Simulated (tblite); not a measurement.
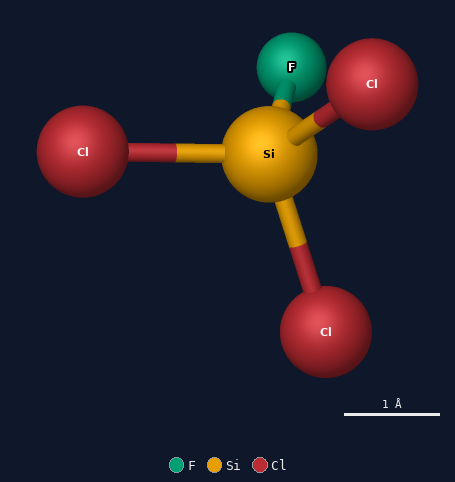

Figure 1. The input geometry (ball-and-stick view, seen at a tilt). Bond lengths as drawn: Cl–Si 2.01 Å and F–Si 1.57 Å.

# Energy and gradient calculation, with input and output: SiCl$_{3}$F

The run: energy and gradient calculation of SiCl$_{3}$F. Method and program: GFN1-xTB, R-SCC (tblite 0.8.0).

The geometry comes from this level: PBE0-D4/def2-TZVP.

Input file (run.py)
```python
# GFN1-xTB energy and gradient
import json
import numpy as np
from tblite.interface import Calculator

symbols = ["F", "Si", "Cl", "Cl", "Cl"]
numbers = np.array([9, 14, 17, 17, 17])
positions = np.array([  # bohr
    [1.634689, -1.732444, 1.984534],
    [0.065441, -0.069334, 0.079444],
    [-3.035807, 1.210313, 1.878067],
    [-0.912039, -2.244711, -2.887445],
    [2.247697, 2.836177, -1.054581],
])

tb = Calculator("GFN1-xTB", numbers, positions, charge=0, uhf=0)
tb.set("verbosity", 0)
tb.set("accuracy", 0.1)
res = tb.singlepoint()

print(f"Total energy: {res.get('energy'):.8f} Eh")
eps = np.atleast_2d(res.get("orbital-energies")) * 27.211386
occ = np.atleast_2d(res.get("orbital-occupations"))
filled = occ.sum(axis=0) if eps.shape[0] == 1 else occ[0]
homo = np.nonzero(filled > 0.5)[0].max()
print("  MO   occupation   energy/eV")
for i in range(max(0, homo - 4), min(eps.shape[1], homo + 5)):
    print(f"{i + 1:4d} {filled[i]:10.4f} {eps[0, i]:12.4f}")
mu = res.get("dipole") * 2.541746
print(f"|mu|: {np.linalg.norm(mu):.4f} D, components " + " ".join(f"{c:.4f}" for c in mu))
q = res.get("charges")
g = res.get("gradient")
print("atom     charge      dE/dx        dE/dy        dE/dz   (Eh/bohr)")
for i, s in enumerate(symbols):
    print(f"{s:<2}{i + 1:<3} {q[i]:9.4f} {g[i, 0]:12.7f} {g[i, 1]:12.7f} {g[i, 2]:12.7f}")
print(f"gradient norm {np.linalg.norm(g):.6f} Eh/bohr")
out = {k: np.asarray(res.get(k)).tolist() for k in ("energy", "gradient", "charges", "dipole", "orbital-energies", "orbital-occupations")}
out.update(symbols=symbols, positions=(positions * 0.529177210903).tolist())
json.dump(out, open("results.json", "w"))
```

Hardware: 1 thread of Intel Xeon @ 2.50GHz (Skylake/Cascade Lake), 128 GiB of memory available, shared host.

Command:
```bash
python run.py
```

What the program printed
```
Total energy: -20.03414918 Eh
  MO   occupation   energy/eV
  12     2.0000     -13.1751
  13     2.0000     -13.1751
  14     2.0000     -12.8195
  15     2.0000     -12.8195
  16     2.0000     -12.6456
  17     0.0000      -4.3557
  18     0.0000      -3.4734
  19     0.0000      -3.4733
  20     0.0000      -3.3338
|mu|: 0.1924 D, components -0.1014 0.1076 -0.1231
atom     charge      dE/dx        dE/dy        dE/dz   (Eh/bohr)
F 1     -0.2328   -0.0051426    0.0054504   -0.0062440
Si2      0.4917    0.0072393   -0.0076724    0.0087864
Cl3     -0.0863    0.0009416    0.0003338   -0.0025551
Cl4     -0.0863   -0.0004694    0.0026342    0.0006175
Cl5     -0.0863   -0.0025689   -0.0007460   -0.0006048
gradient norm 0.017499 Eh/bohr
```

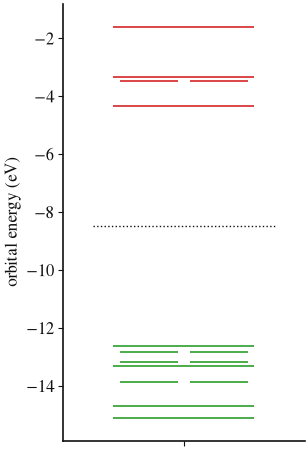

Figure 2. Orbital energies near the frontier; the dotted line parts filled from empty levels, and levels within 0.02 eV of each other stand side by side. Highest filled −12.65 eV, lowest empty −4.36 eV, 8.29 eV apart.

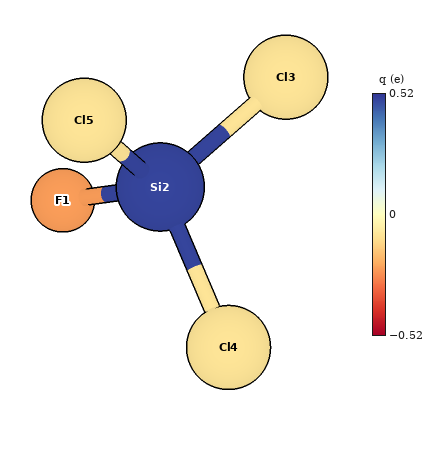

Figure 3. Mulliken charges, as the colour of each atom (ball-and-stick view, seen at a tilt; atoms are numbered from 1 in the order of the input). By element: F −0.23, Si +0.49 and Cl −0.09 e.

Key numbers

| quantity | value |
| --- | --- |
| outcome | converged |
| total energy | −20.034149 hartree |
| basis functions | 40 |
| largest force | 0.706 eV/Å |
| HOMO | −12.65 eV |
| LUMO | −4.36 eV |
| dipole moment | 0.19 D |
| peak memory | 0.071 GiB |

Run time: the tblite run behind this (5 atoms in its input) took 0.16 s (wall time) on one thread of Intel Xeon Platinum 8259CL (Skylake/Cascade Lake). The machine was shared, so the time is rough.
